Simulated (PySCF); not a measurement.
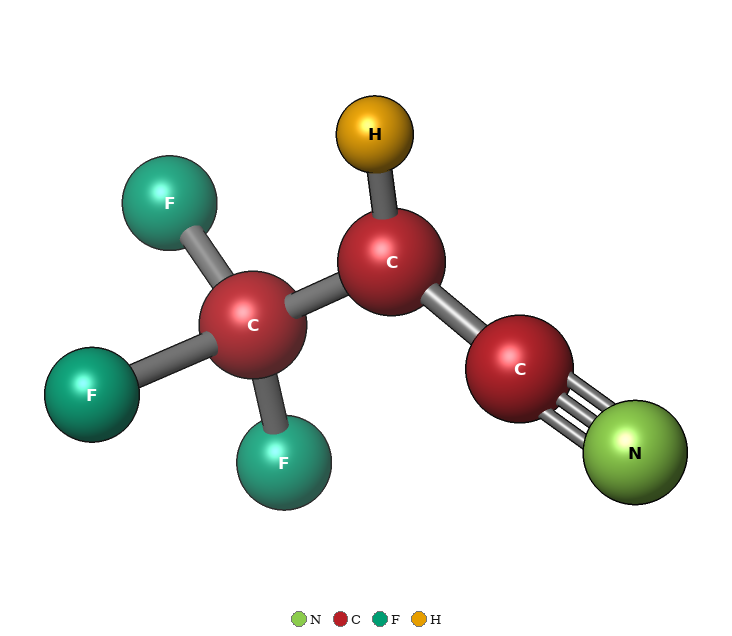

Charge −1, singlet. The computed structure is the end point of a GFN2-xTB optimisation. No frequency run is at hand to confirm it as a minimum. Level of theory: ωB97X-D/def2-SVPD, gas phase (PySCF 2.14.0).

**What is the mean static polarisability?**

54.6 bohr³.

**What is the HOMO energy (Kohn–Sham orbital)?**

−3.07 eV.

Time and hardware: the TDDFT wB97X-D/def2-SVPD run behind this (8 atoms in its input) took 21 s of wall time on one thread of Intel Xeon Platinum 8375C, with a peak memory of 0.67 GiB. The host was shared with other jobs.
